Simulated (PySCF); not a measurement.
# C4H12AlClO2: what the fields show

The calculation's input:

```
{"job": {"kind": "nmr", "xc": "PBE0", "basis": "pcSseg-1"}, "charge": 0, "multiplicity": 1}
C      1.852372    -1.242104     0.187275
O      2.029778    -0.027126    -0.527296
C      0.892937     0.422913    -1.160312
O     -0.068526     0.922327    -0.248882
C      0.340604     2.097673     0.429628
Al    -1.604823     0.111315     0.538647
C     -1.835696    -1.654602    -0.463350
Cl    -2.499957    -0.608941    -1.781323
H      1.033295    -1.161382     0.912607
H      2.790594    -1.426424     0.704122
H      1.642924    -2.063850    -0.504178
H      0.379425    -0.372679    -1.717912
H      1.207275     1.225746    -1.840580
H      0.368395     2.943278    -0.261489
H      1.322128     1.952448     0.883303
H     -0.403301     2.274517     1.205073
H     -2.562973     1.327138     0.321892
H     -1.081501    -0.099763     1.992496
H     -1.130278    -2.336186    -0.945095
H     -2.677820    -2.273619    -0.137360
```

Command:

```sh
OMP_NUM_THREADS=1 python probes_run.py task.json out
```

Geometry: GFN2-xTB.

Method: PySCF, PBE0/pcSseg-1, SCF density, gas phase, non-relativistic.

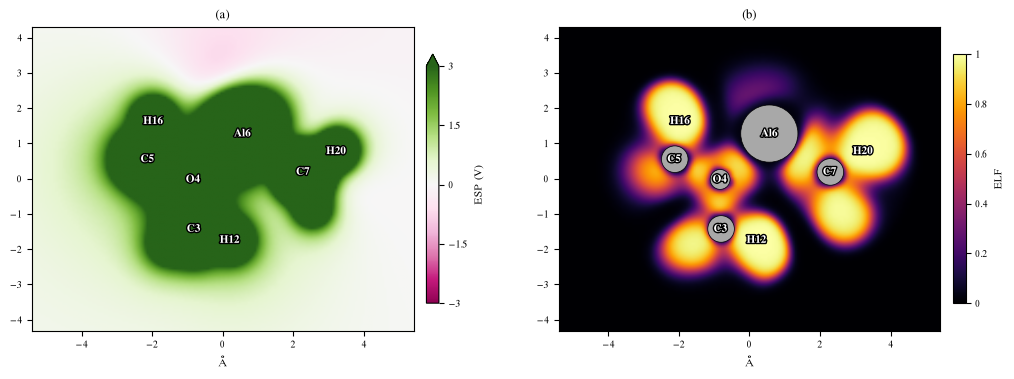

Figure 1. (a) molecular electrostatic potential; (b) ELF on the plane of atoms O4, Al6 and C7. Grey discs cover the atomic cores in the ELF map.

Read the bonding off the picture.

Answer. The plane passes through C, O, Al and H nuclei.
Al–O (1.91 Å): the ELF peaks at about 0.90 in the valence shell of O, 0.6 Å from its nucleus, and is about 0.45 at the midpoint.
C–Al (2.04 Å): the ELF peaks at about 0.95 between the atoms, as expected for a shared but strongly polarised pair.
C–H (1.10 Å): the ELF climbs to about 1 towards the hydrogen, as it does in any bond to H: a covalent bond by its length.
C–O (1.42 Å): the ELF peaks at about 0.90 between the atoms; a shared but strongly polarised pair.
In this plane, outside the dense part of the molecule, the potential is most negative (−0.7 V) near H17, which lies off the plane.

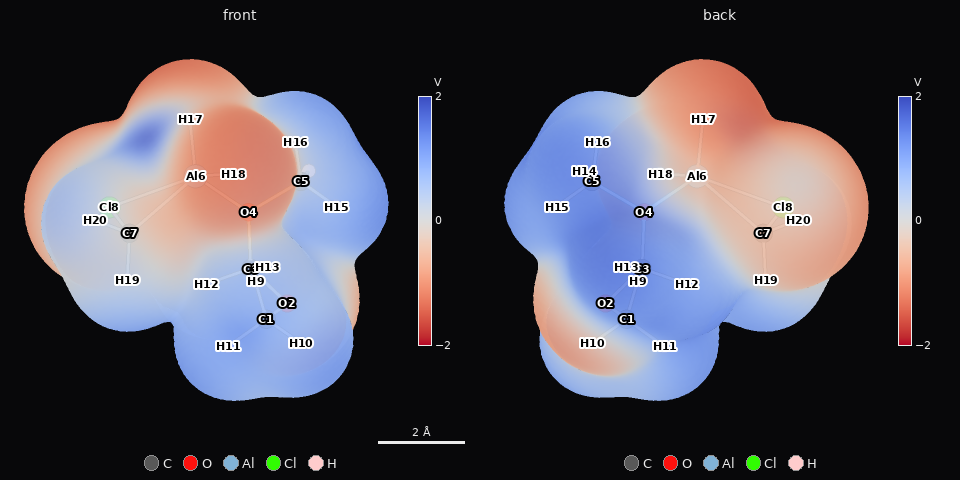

Figure 2. The electrostatic potential painted on the density surface at 0.002 e/bohr³, seen from the front and from behind; the colour scale runs from red (negative) to blue (positive).

Describe the electrostatic potential map.

Answer. The most negative region (about −1.4 V) lies over Cl8 and H17, the most positive (about +1.5 V) over H13 and H14.

The PBE0/pcSseg-1 NMR shielding run behind this (20 atoms in its input) took 63 s (wall time) on one thread of Arm Neoverse V1, with a peak memory of 0.94 GiB. The host was shared with other jobs.
